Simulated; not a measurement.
# Mo(100) / 4 layers V(100) / Mo(100): conductance against the set of pseudopotentials, part 2 of 2

A convergence study of Mo(100) / 4 layers V(100) / Mo(100) over the set of pseudopotentials.

unnamed code; plane-wave DFT, PBE, JTH PAW files; ballistic transport by layer matching (Landauer), zero bias (the session's first sound run).

So far, junction conductance per cell (G₀): step 2 (rung 1, PBE JTH) 0.895; step 3 (PBE norm-conserving, cutoff 1142.88 eV) 0.894. Also lead conductance per cell (G₀): step 2 1.66; step 3 1.66.

### 4. Rung 3, cutoff 1142.88 eV (continued)

Level of this step: plane-wave DFT, PBE, norm-conserving files (standard); ballistic transport by layer matching (Landauer), zero bias.

Per spin. Transmission, zone mean against energy, zero at the Fermi level:

```
energy (eV)  transmission, zone mean
     -0.270                    0.918
     -0.234                    0.916
     -0.198                    0.896
     -0.162                    0.884
     -0.126                    0.891
     -0.090                    0.906
     -0.054                    0.900
     -0.018                    0.913
      0.018                    0.882
      0.054                    0.890
      0.090                    0.900
      0.126                    0.856
      0.162                    0.861
      0.198                    0.835
      0.234                    0.873
      0.270                    0.864
```

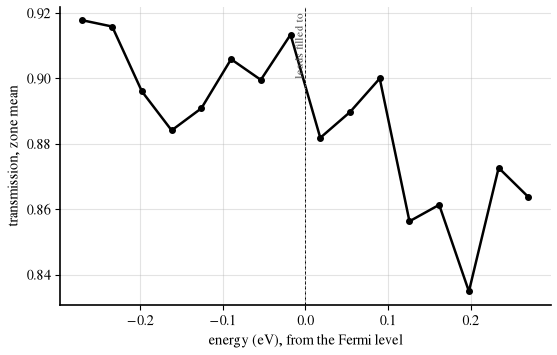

Transmission, zone mean against energy.

The conductance of the junction is 7.0e14 S/m², 0.066 % under the 7.0e14 S/m² of the last finished run, within the error estimates, leads' steps apart, of 14 and 14 %.

### 5. Rung 4, cutoff 840 eV

This rung of a ladder sets the set of pseudopotentials to dft, with a cutoff of 840 eV.

This step: plane-wave DFT, PBE, PAW files; ballistic transport by layer matching (Landauer), zero bias.

Input file input.yaml:

```yaml
crystal:
  lattice:
    - [3.147, 0.0, 0.0]
    - [0.0, 3.147, 0.0]
    - [0.0, 0.0, 21.3305564433]
  atoms:
    - { symbol: Mo, position: [0.0, 0.0, 0.0368837073] }
    - { symbol: Mo, position: [0.5, 0.5, 0.1106511218] }
    - { symbol: Mo, position: [0.0, 0.0, 0.1844185364] }
    - { symbol: Mo, position: [0.5, 0.5, 0.258185951] }
    - { symbol: Mo, position: [0.0, 0.0, 0.3319533655] }
    - { symbol: V, position: [0.5, 0.5, 0.4016278046] }
    - { symbol: V, position: [0.0, 0.0, 0.4672092682] }
    - { symbol: V, position: [0.5, 0.5, 0.5327907318] }
    - { symbol: V, position: [0.0, 0.0, 0.5983721954] }
    - { symbol: Mo, position: [0.5, 0.5, 0.6680466345] }
    - { symbol: Mo, position: [0.0, 0.0, 0.741814049] }
    - { symbol: Mo, position: [0.5, 0.5, 0.8155814636] }
    - { symbol: Mo, position: [0.0, 0.0, 0.8893488782] }
    - { symbol: Mo, position: [0.5, 0.5, 0.9631162927] }
kpoints:
  mp_grid: { grid: [10, 10, 2] }
hamiltonian:
  xc: pbe
  pseudopotentials: { kind: paw, source: dft }
scf:
  occupations: { method: fermi_dirac, width: 0.1 }
output:
  transmission:
    leads: [[0, 1]]
    kmesh: [16, 16]
    e_range: [-0.27, 0.27]
    de: 0.036
```

Started as:

```
dft run input.yaml --threads 4 --pin off --max-ram 8192MiB --backend cpu --events-out ev --progress --plain --runs-dir out
```

Numbers of over 12 decimals in the logs are rounded to 6 here.

What it wrote:

```text
[...]
Crystal: 14 atoms, lattice volume = 211.249 Å³
Basis set: ecut = 840 eV, 11789 PW (Γ)
Bands: 116, of which v1, the nominal top of the filled ones, is band 96 counted from 1 (95 counted from 0)
Symmetry: 16 space group operations
[...]
k-points: 42 of 200
[...]
--- Transmission ---
  basis      : 177 plane waves across, 51 finite elements along
  points     : 45, standing for a mesh of 16 x 16
[...]
filled         : 16.4 meV under the level at which it is neutral
    channels       : 1.632812e0 a spin
[...]
slowest decay  : 0.0221 /Å at (0.3750, 0.3750)
  junction   : crystal 0 to crystal 0, 0.54 to 20.30 Å
    transmission   : 8.836812e-1 a spin
[...]
resistance     : 6.5893e-4 Ω µm² beyond half of each lead's own
[key lines of the parts left out:]
SCF converged after 12 iterations
Free energy (F): -61218.809423 eV
Fermi energy:    19.786114 eV
```

Elapsed: 4.9 min, on 4 threads of Intel Xeon Platinum 8259CL at 2.50GHz (Skylake/Cascade Lake), shared host; peak memory 3 GiB; 17 min of CPU time.

Numbers from this step:

- free energy: -61218.8094 eV
- energy at zero smearing: -61218.6323 eV
- Fermi energy: 19.79 eV
- step of the lead's potential: 4.6 meV
- estimated errors of the lead's conductance: 0, 10.2, 0.5 % (band edges, k-mesh, distance from neutral)
- lead conductance per cell: 1.663 G₀
- conductance of the junction: 7.00e14 S/m²
- junction conductance per cell: 0.8953 G₀
- estimated errors of the junction's conductance: 0, 0, 14, 1.4, 0.2 % (energy step, band edges, k-mesh, leads' steps, distance from neutral)
- area resistance that the stack adds (contact term taken off, spin by spin): 0.6589 fΩ m²

The conductance of the junction is 7.0e14 S/m², 0.20 % over the 7.0e14 S/m² of the last finished run, within the error estimates, leads' steps apart, of 14 and 14 %.

### 6. The ladder

Times are for 4 threads of Intel Xeon Platinum 8259CL at 2.50GHz (Skylake/Cascade Lake), shared host. The series side by side:

```
no.         rung  conductance of the junction (S/m²)  area resistance that the stack adds (contact term taken off, spin by spin) (fΩ m²)     time  memory (GiB)
  1          jth                             7.00e14                                                                              0.6574   25 min           6.7
  2   nc-default                             7.00e14                                                                              0.6610    9 min           3.7
  3  nc-standard                             6.99e14                                                                              0.6612  8.7 min           3.5
  4       dft                             7.00e14                                                                              0.6589  4.9 min           3.0
```

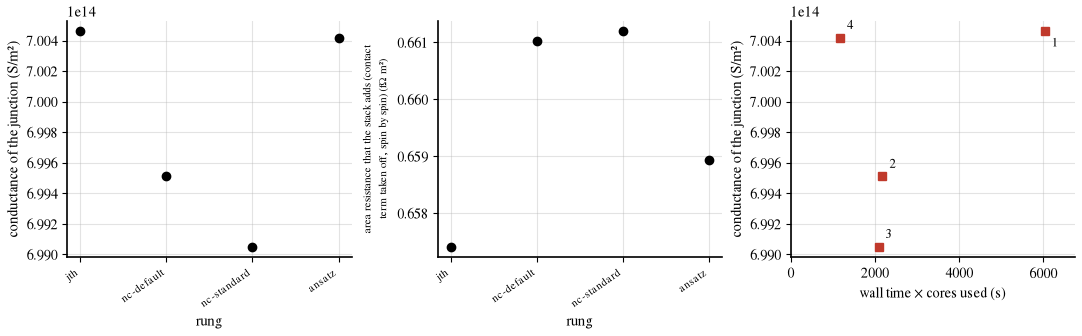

The series as plots; the last panel sets the first result against cost, with the runs numbered as in the table.

The runs together. Table of transmission, zone mean by energy, zero at the Fermi level:

```
energy (eV)    jth  nc-default  nc-standard  dft
     -0.270  0.920       0.918        0.918   0.920
     -0.234  0.918       0.917        0.916   0.919
     -0.198  0.898       0.896        0.896   0.897
     -0.162  0.887       0.886        0.884   0.888
     -0.126  0.892       0.928        0.891   0.923
     -0.090  0.910       0.905        0.906   0.908
     -0.054  0.902       0.900        0.900   0.901
     -0.018  0.915       0.914        0.913   0.915
      0.018  0.885       0.882        0.882   0.884
      0.054  0.892       0.890        0.890   0.892
      0.090  0.900       0.905        0.900   0.906
      0.126  0.858       0.880        0.856   0.886
      0.162  0.864       0.867        0.861   0.870
      0.198  0.841       0.835        0.835   0.837
      0.234  0.862       0.872        0.873   0.866
      0.270  0.865       0.865        0.864   0.866
```

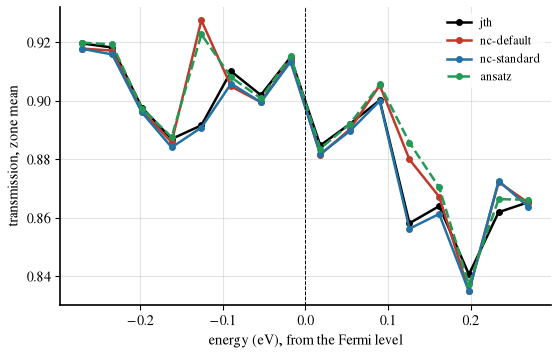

Transmission, zone mean, plotted against energy.

### 7. Results

| Quantity | Value |
| --- | --- |
| conductance, set of pseudopotentials jth | 0.7005×10¹⁵ S/m² |
| conductance, set of pseudopotentials nc-default | 0.6995×10¹⁵ S/m² |
| conductance, set of pseudopotentials nc-standard | 0.6990×10¹⁵ S/m² |
| conductance, set of pseudopotentials dft | 0.7004×10¹⁵ S/m² |

What this shows: Over the ladder the conductance spans 0.20 %. The choices span 0.20 % in the conductance and a factor of 5.2 in time; none of them is the reference. The program's error estimate for the conductance, leads' steps apart, is near 14 %. V(100) is stretched by 4.0 % in plane to fit Mo(100), at its own atomic volume.

[Logs are printed without paths, hosts, clocks, repeated set-up lines and the standing remarks that a program may print on its own settings, such as how far it seeks lower states.]

[Hosts, paths, dates, database ids (printed as entryN), source tags and the programs' standing remarks are cut or masked in the printed files.]
